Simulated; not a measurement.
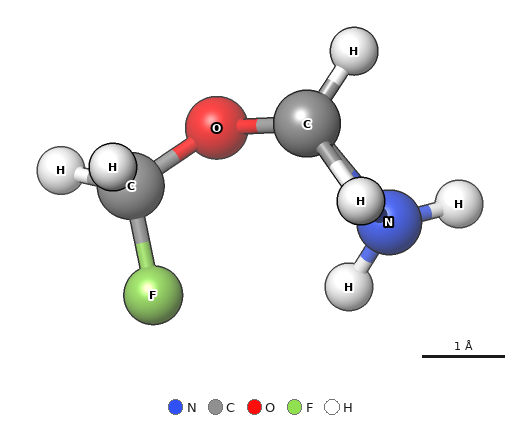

Fig. 1: The structure as given in the input (ball-and-stick view, seen at a tilt). Bond lengths as drawn: C–F 1.37 Å, C–H 1.08 to 1.34 Å, C–N 1.62 Å, C–O 1.35 to 1.38 Å and H–N 1.00 to 1.15 Å.

## Molecular dynamics of C2H6FNO (part 1 of 3)

The run: molecular dynamics of C2H6FNO. Method and program: RHF/def2-SVP.

It belongs to a series of runs on one base structure; here: dynamics from the highest image of the converged band.

What the program printed
```
Engine: dft, aarch64-unknown-linux-gnu
Functional definition: HF
  exchange = exact_x
  correlation = 0
1107 factors; integrals over basis functions are off by at most 4.5e-4 eV
mean field evaluation 1: about -8366.7777 eV, gradient 3.4e1 eV
mean field evaluation 2: about -8366.9439 eV, gradient 3.4e1 eV
mean field evaluation 4: about -8369.5587 eV, gradient 3.7e0 eV
mean field evaluation 8: about -8369.6066 eV, gradient 2.4e-1 eV
mean field -8369.60705606 eV, -307.5773861869 hartree, gradient 2.9e-5 eV, S^2 0.000000; 0 other end points of the search recorded, 0 dependent functions left out
the calculation of the forces begins
reference -8369.60705606 eV, -307.5773861869 hartree; 21, 21 occupied and 79, 79 virtual orbitals, 1107 factors
md step     0: t =     0.00 fs  T =   300.0 K  F+E_penalty+E_count = -8369.60705606 eV  E_kin = 0.349002 eV  conserved = -8369.25805407 eV  (38 SCF iters)
these checks for a lower state are left out or cut short: starts, cluster_reference, orbital_swaps, neighbouring_geometries, increment
1107 factors; integrals over basis functions are off by at most 4.1e-4 eV
mean field evaluation 16: about -8369.5916 eV, gradient 6.8e-1 eV
mean field -8369.59242732 eV, -307.5768485905 hartree, gradient 6.5e-5 eV, S^2 0.000000; 0 other end points of the search recorded, 0 dependent functions left out
the calculation of the forces begins
reference -8369.59242732 eV, -307.5768485905 hartree; 21, 21 occupied and 79, 79 virtual orbitals, 1107 factors
md step     1: t =     0.50 fs  T =   287.7 K  F+E_penalty+E_count = -8369.59242732 eV  E_kin = 0.334723 eV  conserved = -8369.25770437 eV  (36 SCF iters)
[... from here on the SCF iterations and repeated set-up lines of each step are left out, up to the last step ...]
md step     2: t =     1.00 fs  T =   256.0 K  F+E_penalty+E_count = -8369.55450226 eV  E_kin = 0.297829 eV  conserved = -8369.25667367 eV  (36 SCF iters)
md step     3: t =     1.50 fs  T =   218.3 K  F+E_penalty+E_count = -8369.50942896 eV  E_kin = 0.253967 eV  conserved = -8369.25546245 eV  (36 SCF iters)
md step     4: t =     2.00 fs  T =   190.1 K  F+E_penalty+E_count = -8369.47591224 eV  E_kin = 0.221164 eV  conserved = -8369.25474782 eV  (36 SCF iters)
md step     5: t =     2.50 fs  T =   180.6 K  F+E_penalty+E_count = -8369.46497587 eV  E_kin = 0.210068 eV  conserved = -8369.25490755 eV  (37 SCF iters)
md step     6: t =     3.00 fs  T =   187.9 K  F+E_penalty+E_count = -8369.47431540 eV  E_kin = 0.218592 eV  conserved = -8369.25572358 eV  (37 SCF iters)
md step     7: t =     3.50 fs  T =   201.9 K  F+E_penalty+E_count = -8369.49143806 eV  E_kin = 0.234827 eV  conserved = -8369.25661147 eV  (36 SCF iters)
md step     8: t =     4.00 fs  T =   210.9 K  F+E_penalty+E_count = -8369.50240508 eV  E_kin = 0.245329 eV  conserved = -8369.25707656 eV  (36 SCF iters)
md step     9: t =     4.50 fs  T =   208.6 K  F+E_penalty+E_count = -8369.49959561 eV  E_kin = 0.242666 eV  conserved = -8369.25692954 eV  (36 SCF iters)
md step    10: t =     5.00 fs  T =   196.6 K  F+E_penalty+E_count = -8369.48499340 eV  E_kin = 0.228763 eV  conserved = -8369.25623082 eV  (36 SCF iters)
md step    11: t =     5.50 fs  T =   184.1 K  F+E_penalty+E_count = -8369.46940484 eV  E_kin = 0.214206 eV  conserved = -8369.25519913 eV  (36 SCF iters)
md step    12: t =     6.00 fs  T =   184.6 K  F+E_penalty+E_count = -8369.46895635 eV  E_kin = 0.214794 eV  conserved = -8369.25416215 eV  (35 SCF iters)
md step    13: t =     6.50 fs  T =   211.8 K  F+E_penalty+E_count = -8369.49987426 eV  E_kin = 0.246413 eV  conserved = -8369.25346091 eV  (35 SCF iters)
md step    14: t =     7.00 fs  T =   275.0 K  F+E_penalty+E_count = -8369.57323080 eV  E_kin = 0.319959 eV  conserved = -8369.25327162 eV  (35 SCF iters)
md step    15: t =     7.50 fs  T =   377.3 K  F+E_penalty+E_count = -8369.69237560 eV  E_kin = 0.438893 eV  conserved = -8369.25348267 eV  (35 SCF iters)
md step    16: t =     8.00 fs  T =   516.6 K  F+E_penalty+E_count = -8369.85481173 eV  E_kin = 0.601030 eV  conserved = -8369.25378141 eV  (35 SCF iters)
md step    17: t =     8.50 fs  T =   690.6 K  F+E_penalty+E_count = -8370.05725367 eV  E_kin = 0.803369 eV  conserved = -8369.25388476 eV  (34 SCF iters)
md step    18: t =     9.00 fs  T =   899.7 K  F+E_penalty+E_count = -8370.30041050 eV  E_kin = 1.046680 eV  conserved = -8369.25373038 eV  (34 SCF iters)
md step    19: t =     9.50 fs  T =  1149.1 K  F+E_penalty+E_count = -8370.59036287 eV  E_kin = 1.336828 eV  conserved = -8369.25353497 eV  (34 SCF iters)
md step    20: t =    10.00 fs  T =  1445.4 K  F+E_penalty+E_count = -8370.93519473 eV  E_kin = 1.681456 eV  conserved = -8369.25373894 eV  (34 SCF iters)
md step    21: t =    10.50 fs  T =  1790.1 K  F+E_penalty+E_count = -8371.33744890 eV  E_kin = 2.082553 eV  conserved = -8369.25489596 eV  (37 SCF iters)
md step    22: t =    11.00 fs  T =  2172.2 K  F+E_penalty+E_count = -8371.78457459 eV  E_kin = 2.527040 eV  conserved = -8369.25753467 eV  (34 SCF iters)
md step    23: t =    11.50 fs  T =  2560.9 K  F+E_penalty+E_count = -8372.24101823 eV  E_kin = 2.979232 eV  conserved = -8369.26178636 eV  (33 SCF iters)
md step    24: t =    12.00 fs  T =  2906.8 K  F+E_penalty+E_count = -8372.64828050 eV  E_kin = 3.381551 eV  conserved = -8369.26672993 eV  (33 SCF iters)
md step    25: t =    12.50 fs  T =  3154.2 K  F+E_penalty+E_count = -8372.93988642 eV  E_kin = 3.669440 eV  conserved = -8369.27044648 eV  (33 SCF iters)
md step    26: t =    13.00 fs  T =  3263.1 K  F+E_penalty+E_count = -8373.06754901 eV  E_kin = 3.796145 eV  conserved = -8369.27140361 eV  (33 SCF iters)
md step    27: t =    13.50 fs  T =  3224.3 K  F+E_penalty+E_count = -8373.02060774 eV  E_kin = 3.751013 eV  conserved = -8369.26959475 eV  (34 SCF iters)
md step    28: t =    14.00 fs  T =  3059.6 K  F+E_penalty+E_count = -8372.82557000 eV  E_kin = 3.559402 eV  conserved = -8369.26616798 eV  (33 SCF iters)
md step    29: t =    14.50 fs  T =  2809.3 K  F+E_penalty+E_count = -8372.53063724 eV  E_kin = 3.268189 eV  conserved = -8369.26244825 eV  (33 SCF iters)
md step    30: t =    15.00 fs  T =  2517.1 K  F+E_penalty+E_count = -8372.18759029 eV  E_kin = 2.928207 eV  conserved = -8369.25938289 eV  (33 SCF iters)
md step    31: t =    15.50 fs  T =  2218.8 K  F+E_penalty+E_count = -8371.83857886 eV  E_kin = 2.581166 eV  conserved = -8369.25741291 eV  (33 SCF iters)
md step    32: t =    16.00 fs  T =  1937.0 K  F+E_penalty+E_count = -8371.50993998 eV  E_kin = 2.253431 eV  conserved = -8369.25650904 eV  (34 SCF iters)
md step    33: t =    16.50 fs  T =  1681.7 K  F+E_penalty+E_count = -8371.21273856 eV  E_kin = 1.956423 eV  conserved = -8369.25631544 eV  (34 SCF iters)
md step    34: t =    17.00 fs  T =  1454.2 K  F+E_penalty+E_count = -8370.94809602 eV  E_kin = 1.691739 eV  conserved = -8369.25635728 eV  (36 SCF iters)
md step    35: t =    17.50 fs  T =  1253.4 K  F+E_penalty+E_count = -8370.71432654 eV  E_kin = 1.458103 eV  conserved = -8369.25622317 eV  (36 SCF iters)
md step    36: t =    18.00 fs  T =  1080.9 K  F+E_penalty+E_count = -8370.51309253 eV  E_kin = 1.257396 eV  conserved = -8369.25569636 eV  (37 SCF iters)
md step    37: t =    18.50 fs  T =   943.5 K  F+E_penalty+E_count = -8370.35244064 eV  E_kin = 1.097574 eV  conserved = -8369.25486625 eV  (38 SCF iters)
md step    38: t =    19.00 fs  T =   851.9 K  F+E_penalty+E_count = -8370.24513074 eV  E_kin = 0.991011 eV  conserved = -8369.25411986 eV  (38 SCF iters)
md step    39: t =    19.50 fs  T =   815.6 K  F+E_penalty+E_count = -8370.20269437 eV  E_kin = 0.948832 eV  conserved = -8369.25386253 eV  (37 SCF iters)
md step    40: t =    20.00 fs  T =   838.4 K  F+E_penalty+E_count = -8370.22947744 eV  E_kin = 0.975347 eV  conserved = -8369.25413003 eV  (37 SCF iters)
md step    41: t =    20.50 fs  T =   917.6 K  F+E_penalty+E_count = -8370.32210130 eV  E_kin = 1.067534 eV  conserved = -8369.25456745 eV  (37 SCF iters)
md step    42: t =    21.00 fs  T =  1048.4 K  F+E_penalty+E_count = -8370.47456009 eV  E_kin = 1.219685 eV  conserved = -8369.25487501 eV  (37 SCF iters)
md step    43: t =    21.50 fs  T =  1227.1 K  F+E_penalty+E_count = -8370.68272995 eV  E_kin = 1.427479 eV  conserved = -8369.25525048 eV  (38 SCF iters)
md step    44: t =    22.00 fs  T =  1448.8 K  F+E_penalty+E_count = -8370.94196620 eV  E_kin = 1.685475 eV  conserved = -8369.25649130 eV  (36 SCF iters)
md step    45: t =    22.50 fs  T =  1698.9 K  F+E_penalty+E_count = -8371.23627787 eV  E_kin = 1.976430 eV  conserved = -8369.25984769 eV  (34 SCF iters)
md step    46: t =    23.00 fs  T =  1938.8 K  F+E_penalty+E_count = -8371.52190998 eV  E_kin = 2.255457 eV  conserved = -8369.26645304 eV  (34 SCF iters)
md step    47: t =    23.50 fs  T =  2098.3 K  F+E_penalty+E_count = -8371.71597799 eV  E_kin = 2.441020 eV  conserved = -8369.27495796 eV  (34 SCF iters)
md step    48: t =    24.00 fs  T =  2105.8 K  F+E_penalty+E_count = -8371.72623309 eV  E_kin = 2.449718 eV  conserved = -8369.27651488 eV  (34 SCF iters)
md step    49: t =    24.50 fs  T =  1995.2 K  F+E_penalty+E_count = -8371.57941131 eV  E_kin = 2.321068 eV  conserved = -8369.25834377 eV  (33 SCF iters)
md step    50: t =    25.00 fs  T =  1993.7 K  F+E_penalty+E_count = -8371.55595615 eV  E_kin = 2.319312 eV  conserved = -8369.23664437 eV  (33 SCF iters)
md step    51: t =    25.50 fs  T =  2304.1 K  F+E_penalty+E_count = -8371.93216217 eV  E_kin = 2.680496 eV  conserved = -8369.25166602 eV  (34 SCF iters)
md step    52: t =    26.00 fs  T =  2772.8 K  F+E_penalty+E_count = -8372.50829061 eV  E_kin = 3.225750 eV  conserved = -8369.28254071 eV  (34 SCF iters)
md step    53: t =    26.50 fs  T =  3067.5 K  F+E_penalty+E_count = -8372.85860837 eV  E_kin = 3.568520 eV  conserved = -8369.29008869 eV  (34 SCF iters)
md step    54: t =    27.00 fs  T =  3054.9 K  F+E_penalty+E_count = -8372.83359100 eV  E_kin = 3.553907 eV  conserved = -8369.27968425 eV  (33 SCF iters)
md step    55: t =    27.50 fs  T =  2814.8 K  F+E_penalty+E_count = -8372.54196096 eV  E_kin = 3.274588 eV  conserved = -8369.26737313 eV  (33 SCF iters)
md step    56: t =    28.00 fs  T =  2477.7 K  F+E_penalty+E_count = -8372.14187468 eV  E_kin = 2.882434 eV  conserved = -8369.25944036 eV  (32 SCF iters)
md step    57: t =    28.50 fs  T =  2135.8 K  F+E_penalty+E_count = -8371.74070699 eV  E_kin = 2.484714 eV  conserved = -8369.25599302 eV  (32 SCF iters)
md step    58: t =    29.00 fs  T =  1830.7 K  F+E_penalty+E_count = -8371.38510495 eV  E_kin = 2.129741 eV  conserved = -8369.25536427 eV  (32 SCF iters)
md step    59: t =    29.50 fs  T =  1569.7 K  F+E_penalty+E_count = -8371.08189344 eV  E_kin = 1.826094 eV  conserved = -8369.25579944 eV  (33 SCF iters)
md step    60: t =    30.00 fs  T =  1346.7 K  F+E_penalty+E_count = -8370.82279964 eV  E_kin = 1.566725 eV  conserved = -8369.25607477 eV  (32 SCF iters)
md step    61: t =    30.50 fs  T =  1157.6 K  F+E_penalty+E_count = -8370.60238466 eV  E_kin = 1.346710 eV  conserved = -8369.25567468 eV  (32 SCF iters)
md step    62: t =    31.00 fs  T =  1006.6 K  F+E_penalty+E_count = -8370.42569655 eV  E_kin = 1.170979 eV  conserved = -8369.25471730 eV  (32 SCF iters)
md step    63: t =    31.50 fs  T =   904.9 K  F+E_penalty+E_count = -8370.30639816 eV  E_kin = 1.052668 eV  conserved = -8369.25373027 eV  (32 SCF iters)
md step    64: t =    32.00 fs  T =   864.4 K  F+E_penalty+E_count = -8370.25884626 eV  E_kin = 1.005579 eV  conserved = -8369.25326731 eV  (32 SCF iters)
md step    65: t =    32.50 fs  T =   890.9 K  F+E_penalty+E_count = -8370.28990082 eV  E_kin = 1.036388 eV  conserved = -8369.25351244 eV  (33 SCF iters)
md step    66: t =    33.00 fs  T =   981.6 K  F+E_penalty+E_count = -8370.39610312 eV  E_kin = 1.141902 eV  conserved = -8369.25420092 eV  (37 SCF iters)
md step    67: t =    33.50 fs  T =  1128.2 K  F+E_penalty+E_count = -8370.56734875 eV  E_kin = 1.312441 eV  conserved = -8369.25490783 eV  (32 SCF iters)
md step    68: t =    34.00 fs  T =  1321.8 K  F+E_penalty+E_count = -8370.79310081 eV  E_kin = 1.537729 eV  conserved = -8369.25537196 eV  (33 SCF iters)
md step    69: t =    34.50 fs  T =  1556.6 K  F+E_penalty+E_count = -8371.06650973 eV  E_kin = 1.810888 eV  conserved = -8369.25562131 eV  (32 SCF iters)
md step    70: t =    35.00 fs  T =  1829.5 K  F+E_penalty+E_count = -8371.38435317 eV  E_kin = 2.128332 eV  conserved = -8369.25602152 eV  (32 SCF iters)
md step    71: t =    35.50 fs  T =  2135.6 K  F+E_penalty+E_count = -8371.74186618 eV  E_kin = 2.484390 eV  conserved = -8369.25747650 eV  (34 SCF iters)
md step    72: t =    36.00 fs  T =  2456.7 K  F+E_penalty+E_count = -8372.11977391 eV  E_kin = 2.857984 eV  conserved = -8369.26179016 eV  (33 SCF iters)
md step    73: t =    36.50 fs  T =  2740.4 K  F+E_penalty+E_count = -8372.45962742 eV  E_kin = 3.188051 eV  conserved = -8369.27157608 eV  (33 SCF iters)
md step    74: t =    37.00 fs  T =  2875.7 K  F+E_penalty+E_count = -8372.63284844 eV  E_kin = 3.345405 eV  conserved = -8369.28744349 eV  (33 SCF iters)
md step    75: t =    37.50 fs  T =  2711.0 K  F+E_penalty+E_count = -8372.45198128 eV  E_kin = 3.153767 eV  conserved = -8369.29821457 eV  (33 SCF iters)
md step    76: t =    38.00 fs  T =  2219.9 K  F+E_penalty+E_count = -8371.85688643 eV  E_kin = 2.582539 eV  conserved = -8369.27434787 eV  (32 SCF iters)
md step    77: t =    38.50 fs  T =  1765.5 K  F+E_penalty+E_count = -8371.27793272 eV  E_kin = 2.053891 eV  conserved = -8369.22404130 eV  (33 SCF iters)
md step    78: t =    39.00 fs  T =  1852.4 K  F+E_penalty+E_count = -8371.39135415 eV  E_kin = 2.154980 eV  conserved = -8369.23637376 eV  (34 SCF iters)
md step    79: t =    39.50 fs  T =  2363.8 K  F+E_penalty+E_count = -8372.03849744 eV  E_kin = 2.749887 eV  conserved = -8369.28861031 eV  (34 SCF iters)
md step    80: t =    40.00 fs  T =  2738.7 K  F+E_penalty+E_count = -8372.48632376 eV  E_kin = 3.186059 eV  conserved = -8369.30026515 eV  (34 SCF iters)
md step    81: t =    40.50 fs  T =  2731.8 K  F+E_penalty+E_count = -8372.46200125 eV  E_kin = 3.178050 eV  conserved = -8369.28395170 eV  (34 SCF iters)
md step    82: t =    41.00 fs  T =  2451.7 K  F+E_penalty+E_count = -8372.11934745 eV  E_kin = 2.852193 eV  conserved = -8369.26715403 eV  (34 SCF iters)
md step    83: t =    41.50 fs  T =  2073.3 K  F+E_penalty+E_count = -8371.66945146 eV  E_kin = 2.411981 eV  conserved = -8369.25747048 eV  (35 SCF iters)
md step    84: t =    42.00 fs  T =  1709.4 K  F+E_penalty+E_count = -8371.24249266 eV  E_kin = 1.988656 eV  conserved = -8369.25383666 eV  (35 SCF iters)
md step    85: t =    42.50 fs  T =  1404.3 K  F+E_penalty+E_count = -8370.88745176 eV  E_kin = 1.633641 eV  conserved = -8369.25381037 eV  (35 SCF iters)
md step    86: t =    43.00 fs  T =  1158.6 K  F+E_penalty+E_count = -8370.60296034 eV  E_kin = 1.347860 eV  conserved = -8369.25510004 eV  (34 SCF iters)
md step    87: t =    43.50 fs  T =   957.3 K  F+E_penalty+E_count = -8370.36960982 eV  E_kin = 1.113663 eV  conserved = -8369.25594695 eV  (35 SCF iters)
md step    88: t =    44.00 fs  T =   790.6 K  F+E_penalty+E_count = -8370.17528708 eV  E_kin = 0.919730 eV  conserved = -8369.25555734 eV  (38 SCF iters)
md step    89: t =    44.50 fs  T =   663.6 K  F+E_penalty+E_count = -8370.02632982 eV  E_kin = 0.771999 eV  conserved = -8369.25433116 eV  (36 SCF iters)
md step    90: t =    45.00 fs  T =   591.2 K  F+E_penalty+E_count = -8369.94118193 eV  E_kin = 0.687752 eV  conserved = -8369.25343043 eV  (35 SCF iters)
md step    91: t =    45.50 fs  T =   584.2 K  F+E_penalty+E_count = -8369.93328748 eV  E_kin = 0.679606 eV  conserved = -8369.25368155 eV  (35 SCF iters)
md step    92: t =    46.00 fs  T =   639.8 K  F+E_penalty+E_count = -8369.99908129 eV  E_kin = 0.744280 eV  conserved = -8369.25480123 eV  (35 SCF iters)
md step    93: t =    46.50 fs  T =   744.4 K  F+E_penalty+E_count = -8370.12184745 eV  E_kin = 0.865995 eV  conserved = -8369.25585276 eV  (35 SCF iters)
md step    94: t =    47.00 fs  T =   884.6 K  F+E_penalty+E_count = -8370.28526398 eV  E_kin = 1.029046 eV  conserved = -8369.25621789 eV  (33 SCF iters)
md step    95: t =    47.50 fs  T =  1054.8 K  F+E_penalty+E_count = -8370.48297226 eV  E_kin = 1.227039 eV  conserved = -8369.25593280 eV  (33 SCF iters)
md step    96: t =    48.00 fs  T =  1257.9 K  F+E_penalty+E_count = -8370.71871883 eV  E_kin = 1.463313 eV  conserved = -8369.25540600 eV  (34 SCF iters)
md step    97: t =    48.50 fs  T =  1500.4 K  F+E_penalty+E_count = -8371.00060607 eV  E_kin = 1.745502 eV  conserved = -8369.25510378 eV  (33 SCF iters)
md step    98: t =    49.00 fs  T =  1786.8 K  F+E_penalty+E_count = -8371.33409397 eV  E_kin = 2.078625 eV  conserved = -8369.25546902 eV  (32 SCF iters)
md step    99: t =    49.50 fs  T =  2113.1 K  F+E_penalty+E_count = -8371.71532938 eV  E_kin = 2.458310 eV  conserved = -8369.25701959 eV  (32 SCF iters)
md step   100: t =    50.00 fs  T =  2461.1 K  F+E_penalty+E_count = -8372.12365076 eV  E_kin = 2.863091 eV  conserved = -8369.26056004 eV  (32 SCF iters)
md step   101: t =    50.50 fs  T =  2787.9 K  F+E_penalty+E_count = -8372.51057143 eV  E_kin = 3.243218 eV  conserved = -8369.26735346 eV  (32 SCF iters)
md step   102: t =    51.00 fs  T =  3013.6 K  F+E_penalty+E_count = -8372.78421451 eV  E_kin = 3.505861 eV  conserved = -8369.27835318 eV  (32 SCF iters)
md step   103: t =    51.50 fs  T =  3020.5 K  F+E_penalty+E_count = -8372.80400384 eV  E_kin = 3.513843 eV  conserved = -8369.29016053 eV  (32 SCF iters)
md step   104: t =    52.00 fs  T =  2713.8 K  F+E_penalty+E_count = -8372.44529857 eV  E_kin = 3.157074 eV  conserved = -8369.28822440 eV  (32 SCF iters)
md step   105: t =    52.50 fs  T =  2190.0 K  F+E_penalty+E_count = -8371.80576140 eV  E_kin = 2.547730 eV  conserved = -8369.25803118 eV  (32 SCF iters)
md step   106: t =    53.00 fs  T =  1817.9 K  F+E_penalty+E_count = -8371.34587440 eV  E_kin = 2.114884 eV  conserved = -8369.23098998 eV  (33 SCF iters)
md step   107: t =    53.50 fs  T =  1876.5 K  F+E_penalty+E_count = -8371.43324547 eV  E_kin = 2.183023 eV  conserved = -8369.25022245 eV  (33 SCF iters)
md step   108: t =    54.00 fs  T =  2180.9 K  F+E_penalty+E_count = -8371.81656355 eV  E_kin = 2.537131 eV  conserved = -8369.27943219 eV  (33 SCF iters)
md step   109: t =    54.50 fs  T =  2380.7 K  F+E_penalty+E_count = -8372.05410060 eV  E_kin = 2.769511 eV  conserved = -8369.28458957 eV  (33 SCF iters)
md step   110: t =    55.00 fs  T =  2344.0 K  F+E_penalty+E_count = -8372.00296218 eV  E_kin = 2.726906 eV  conserved = -8369.27605606 eV  (33 SCF iters)
md step   111: t =    55.50 fs  T =  2126.2 K  F+E_penalty+E_count = -8371.74044851 eV  E_kin = 2.473500 eV  conserved = -8369.26694850 eV  (36 SCF iters)
md step   112: t =    56.00 fs  T =  1822.1 K  F+E_penalty+E_count = -8371.38045342 eV  E_kin = 2.119693 eV  conserved = -8369.26076062 eV  (35 SCF iters)
md step   113: t =    56.50 fs  T =  1505.0 K  F+E_penalty+E_count = -8371.00780500 eV  E_kin = 1.750862 eV  conserved = -8369.25694350 eV  (35 SCF iters)
md step   114: t =    57.00 fs  T =  1223.1 K  F+E_penalty+E_count = -8370.67743403 eV  E_kin = 1.422859 eV  conserved = -8369.25457548 eV  (34 SCF iters)
```

Cost: the run behind this (11 atoms in its input) took 3 min of wall time on 2 threads of Arm Neoverse V2, with a peak memory of 0.18 GiB. The command was `dft run input.yaml --threads 2 --pin off --max-ram 3072MiB --backend cpu --events-out ev --progress --plain --runs-dir out`. The host was shared, and the program was a development build.
